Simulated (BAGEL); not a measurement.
**C6H12 (1-hexene): RI-MP2/6-31G(d) (density fitting with cc-pvqz-jkfit, spherical functions)**

What is the energy change on altering one bond length of C6H12 (1-hexene) at RI-MP2/6-31G* (density fitting with cc-pvqz-jkfit, spherical functions)? 

The results are computed with BAGEL 1.2.2.

3 further runs of the same task are left out: 3 set aside as unsound or not needed. Runs told in other sessions of the task aren't counted.

**1. The structure to begin with**

The species is C6H12 (18 atoms), meant as a singlet with charge 0. As SMILES, `C=CCCCC`. The shape is that of a PBE0-D4/def2-TZVP optimisation. This is one conformer, not always the lowest.

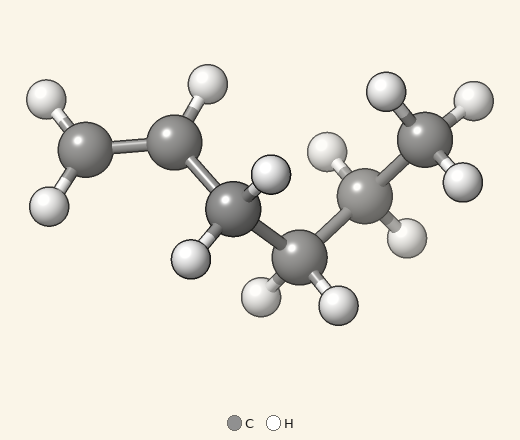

The structure, seen from a chosen angle (carbon grey, hydrogen white).

**2. The energy at RI-MP2/6-31G(d) (density fitting with cc-pvqz-jkfit, spherical functions)**

Input file job.json:

```json
{ "bagel" : [

{
  "title" : "molecule",
  "basis" : "6-31gs.json",
  "df_basis" : "cc-pvqz-jkfit",
  "angstrom" : "true",
  "geometry" : [
    { "atom" : "C", "xyz" : [       0.557260,      -2.464680,      -1.410260 ] },
    { "atom" : "C", "xyz" : [       0.256910,      -1.557210,      -0.491470 ] },
    { "atom" : "C", "xyz" : [       1.057370,      -0.329250,      -0.211220 ] },
    { "atom" : "C", "xyz" : [       0.323130,       0.973080,      -0.541800 ] },
    { "atom" : "C", "xyz" : [      -0.989470,       1.187860,       0.202760 ] },
    { "atom" : "C", "xyz" : [      -0.845170,       1.224200,       1.715550 ] },
    { "atom" : "H", "xyz" : [      -0.065590,      -3.336430,      -1.575290 ] },
    { "atom" : "H", "xyz" : [       1.443620,      -2.368500,      -2.030700 ] },
    { "atom" : "H", "xyz" : [      -0.640990,      -1.700710,       0.106950 ] },
    { "atom" : "H", "xyz" : [       1.345430,      -0.320820,       0.846750 ] },
    { "atom" : "H", "xyz" : [       1.988200,      -0.368130,      -0.784830 ] },
    { "atom" : "H", "xyz" : [       0.995820,       1.811240,      -0.325440 ] },
    { "atom" : "H", "xyz" : [       0.130050,       0.999120,      -1.619240 ] },
    { "atom" : "H", "xyz" : [      -1.426830,       2.131340,      -0.139440 ] },
    { "atom" : "H", "xyz" : [      -1.706150,       0.409590,      -0.080020 ] },
    { "atom" : "H", "xyz" : [      -1.797970,       1.454720,       2.197410 ] },
    { "atom" : "H", "xyz" : [      -0.124150,       1.987240,       2.023900 ] },
    { "atom" : "H", "xyz" : [      -0.501450,       0.267350,       2.116390 ] }
  ]
},

{ "title" : "hf" },

{ "title" : "mp2", "ncore" : 6 }

]}
```

The basis set 6-31G* is read from a file made from the Basis Set Exchange's data (not shown).

Launch:

```
$ BAGEL_NUM_THREADS=1 BAGEL job.json > job.out
```

What it wrote:

```text
* using 1 threads per process

  ===============================================================
  ===============================================================

  *** Geometry ***

  { "atom" : "C", "xyz" : [      1.053069,     -4.657570,     -2.665005 ] },
  { "atom" : "C", "xyz" : [      0.485490,     -2.942700,     -0.928744 ] },
  { "atom" : "C", "xyz" : [      1.998140,     -0.622192,     -0.399148 ] },
  { "atom" : "C", "xyz" : [      0.610627,      1.838855,     -1.023854 ] },
  { "atom" : "C", "xyz" : [     -1.869827,      2.244730,      0.383161 ] },
  { "atom" : "C", "xyz" : [     -1.597140,      2.313403,      3.241920 ] },
  { "atom" : "H", "xyz" : [     -0.123947,     -6.304939,     -2.976867 ] },
  { "atom" : "H", "xyz" : [      2.728046,     -4.475816,     -3.837467 ] },
  { "atom" : "H", "xyz" : [     -1.211296,     -3.213876,      0.202106 ] },
  { "atom" : "H", "xyz" : [      2.542494,     -0.606262,      1.600126 ] },
  { "atom" : "H", "xyz" : [      3.757153,     -0.695665,     -1.483114 ] },
  { "atom" : "H", "xyz" : [      1.881827,      3.422748,     -0.614992 ] },
  { "atom" : "H", "xyz" : [      0.245759,      1.888063,     -3.059920 ] },
  { "atom" : "H", "xyz" : [     -2.696318,      4.027649,     -0.263503 ] },
  { "atom" : "H", "xyz" : [     -3.224156,      0.774013,     -0.151216 ] },
  { "atom" : "H", "xyz" : [     -3.397671,      2.749022,      4.152503 ] },
  { "atom" : "H", "xyz" : [     -0.234609,      3.755339,      3.824617 ] },
  { "atom" : "H", "xyz" : [     -0.947603,      0.505218,      3.999397 ] },

  Number of auxiliary basis functions:     1248

  Since a DF basis is specified, we compute 2- and 3-index integrals:
    o Being stored without compression. Storage requirement is 0.116 GB

  Number of basis functions:      108
  Number of electrons      :       48

    * METHOD: MOLECULE                             2.28

  *** RHF ***

  === Nuclear Repulsion ===
   236.3370635369

      * DIIS with orbital gradients will be used.

  === RHF iteration (6-31gs.json) ===
      0       -234.00244330          0.01336095           0.44
      1       -234.15126094          0.00440458           0.45
      2       -234.16843555          0.00152998           0.47
      3       -234.17041304          0.00023656           0.44
      4       -234.17046438          0.00006621           0.42
      5       -234.17046902          0.00001309           0.44
      6       -234.17046925          0.00000642           0.46
      7       -234.17046931          0.00000171           0.47
      8       -234.17046931          0.00000051           0.45
      9       -234.17046931          0.00000016           0.43
     10       -234.17046931          0.00000005           0.43
     11       -234.17046931          0.00000001           0.43
     12       -234.17046931          0.00000000           0.43
    * SCF iteration converged.

    * Permanent dipole moment:
           (    0.022888,    -0.119557,    -0.041466) a.u.

    * METHOD: HF                                   6.62

  *** RHF ***

  === Nuclear Repulsion ===
   236.3370635369

      * DIIS with orbital gradients will be used.

  === RHF iteration (6-31gs.json) ===
      0       -234.17046931          0.00000000           0.46
    * SCF iteration converged.

    * Permanent dipole moment:
           (    0.022888,    -0.119557,    -0.041466) a.u.

  === DF-MP2 calculation ===

    * freezing 6 orbitals
    * 3-index integral transformation done
    * assembly done

      MP2 correlation energy:   -0.7722789352      0.41

      MP2 total energy:       -234.9427482494

    * METHOD: MP2                                  1.33

  ===============================================================
```

It took 11 s on 1 thread of Arm Neoverse V2, shared host; peak memory 0.37 GiB.

**3. The distorted shape**

Input file input.json:

```json
{ "bagel" : [

{
  "title" : "molecule",
  "basis" : "6-31gs.json",
  "df_basis" : "cc-pvqz-jkfit",
  "angstrom" : "true",
  "geometry" : [
    { "atom" : "C", "xyz" : [    0.413224,   -2.468895,   -1.939268 ] },
    { "atom" : "C", "xyz" : [    0.112874,   -1.561425,   -1.020478 ] },
    { "atom" : "C", "xyz" : [    0.913334,   -0.333465,   -0.740228 ] },
    { "atom" : "C", "xyz" : [    0.179094,    0.968865,   -1.070808 ] },
    { "atom" : "C", "xyz" : [   -1.133506,    1.183645,   -0.326248 ] },
    { "atom" : "C", "xyz" : [   -0.989206,    1.219985,    1.186542 ] },
    { "atom" : "H", "xyz" : [   -0.209626,   -3.340645,   -2.104298 ] },
    { "atom" : "H", "xyz" : [    1.299584,   -2.372715,   -2.559708 ] },
    { "atom" : "H", "xyz" : [   -0.785026,   -1.704925,   -0.422058 ] },
    { "atom" : "H", "xyz" : [    1.345430,   -0.320820,    0.846750 ] },
    { "atom" : "H", "xyz" : [    1.844164,   -0.372345,   -1.313838 ] },
    { "atom" : "H", "xyz" : [    0.851784,    1.807025,   -0.854448 ] },
    { "atom" : "H", "xyz" : [   -0.013986,    0.994905,   -2.148248 ] },
    { "atom" : "H", "xyz" : [   -1.570866,    2.127125,   -0.668448 ] },
    { "atom" : "H", "xyz" : [   -1.850186,    0.405375,   -0.609028 ] },
    { "atom" : "H", "xyz" : [   -1.942006,    1.450505,    1.668402 ] },
    { "atom" : "H", "xyz" : [   -0.268186,    1.983025,    1.494892 ] },
    { "atom" : "H", "xyz" : [   -0.645486,    0.263135,    1.587382 ] }
  ]
},
{
  "title" : "hf",
  "charge" : 0
},
{
  "title" : "mp2",
  "charge" : 0,
  "ncore" : 6
}

]}
```

The basis set 6-31G* is read from a file made from the Basis Set Exchange's data (not shown).

Launch:

```
$ BAGEL_NUM_THREADS=1 BAGEL input.json > input.out
```

What it wrote:

```text
* using 1 threads per process

  ===============================================================
  ===============================================================

  *** Geometry ***

  { "atom" : "C", "xyz" : [      0.780880,     -4.665535,     -3.664685 ] },
  { "atom" : "C", "xyz" : [      0.213301,     -2.950666,     -1.928424 ] },
  { "atom" : "C", "xyz" : [      1.725951,     -0.630158,     -1.398828 ] },
  { "atom" : "C", "xyz" : [      0.338439,      1.830890,     -2.023534 ] },
  { "atom" : "C", "xyz" : [     -2.142016,      2.236765,     -0.616519 ] },
  { "atom" : "C", "xyz" : [     -1.869328,      2.305438,      2.242239 ] },
  { "atom" : "H", "xyz" : [     -0.396136,     -6.312904,     -3.976547 ] },
  { "atom" : "H", "xyz" : [      2.455858,     -4.483782,     -4.837147 ] },
  { "atom" : "H", "xyz" : [     -1.483484,     -3.221841,     -0.797574 ] },
  { "atom" : "H", "xyz" : [      2.542494,     -0.606262,      1.600126 ] },
  { "atom" : "H", "xyz" : [      3.484965,     -0.703630,     -2.482794 ] },
  { "atom" : "H", "xyz" : [      1.609638,      3.414782,     -1.614673 ] },
  { "atom" : "H", "xyz" : [     -0.026430,      1.880098,     -4.059600 ] },
  { "atom" : "H", "xyz" : [     -2.968507,      4.019684,     -1.263184 ] },
  { "atom" : "H", "xyz" : [     -3.496345,      0.766048,     -1.150896 ] },
  { "atom" : "H", "xyz" : [     -3.669859,      2.741057,      3.152823 ] },
  { "atom" : "H", "xyz" : [     -0.506798,      3.747374,      2.824936 ] },
  { "atom" : "H", "xyz" : [     -1.219792,      0.497253,      2.999717 ] },

  Number of auxiliary basis functions:     1248

  Since a DF basis is specified, we compute 2- and 3-index integrals:
    o Being stored without compression. Storage requirement is 0.116 GB

  Number of basis functions:      108
  Number of electrons      :       48

    * METHOD: MOLECULE                             2.26

  *** RHF ***

  === Nuclear Repulsion ===
   234.4902636141

      * DIIS with orbital gradients will be used.

  === RHF iteration (6-31gs.json) ===
      0       -233.91392875          0.01339819           0.48
      1       -234.06620927          0.00467352           0.46
      2       -234.08582778          0.00163067           0.46
      3       -234.08820320          0.00030279           0.46
      4       -234.08828958          0.00008434           0.45
      5       -234.08829993          0.00001952           0.43
      6       -234.08830065          0.00000893           0.42
      7       -234.08830079          0.00000247           0.43
      8       -234.08830080          0.00000060           0.43
      9       -234.08830080          0.00000022           0.46
     10       -234.08830080          0.00000008           0.45
     11       -234.08830080          0.00000002           0.41
     12       -234.08830080          0.00000001           0.41
    * SCF iteration converged.

    * Permanent dipole moment:
           (    0.143654,    -0.070731,     0.316366) a.u.

    * METHOD: HF                                   6.64

  *** RHF ***

  === Nuclear Repulsion ===
   234.4902636141

      * DIIS with orbital gradients will be used.

  === RHF iteration (6-31gs.json) ===
      0       -234.08830080          0.00000000           0.45
    * SCF iteration converged.

    * Permanent dipole moment:
           (    0.143653,    -0.070731,     0.316367) a.u.

  === DF-MP2 calculation ===

    * freezing 6 orbitals
    * 3-index integral transformation done
    * assembly done

      MP2 correlation energy:   -0.7803670267      0.37

      MP2 total energy:       -234.8686678297

    * METHOD: MP2                                  1.31

  ===============================================================
```

Wall time 11 s (1 thread of Arm Neoverse V2, shared host); peak memory 0.37 GiB.

**4. Outcome**

At RI-MP2/6-31G* (density fitting with cc-pvqz-jkfit, spherical functions), 6 core orbitals frozen:

```
                                                          quantity          value
                                         first shape: total energy  -234.94275 Eh
          first shape: correlation energy (6 core orbitals frozen)     -772.3 mEh
                                     distorted shape: total energy  -234.86867 Eh
      distorted shape: correlation energy (6 core orbitals frozen)     -780.4 mEh
energy change with the C3–H10 bond stretched from 1.097 to 1.645 Å       2.016 eV
```

What this shows: One bond (distorted shape) is far stretched, which a spin-restricted single reference describes badly; perturbation theory on it can break down and give far too much correlation. With the C3–H10 bond stretched from 1.097 to 1.645 Å the energy rises by 2.02 eV (194 kJ/mol). The first shape isn't relaxed at this level, so the change isn't measured from a minimum. A restricted reference can't describe the breaking bond well at this length.
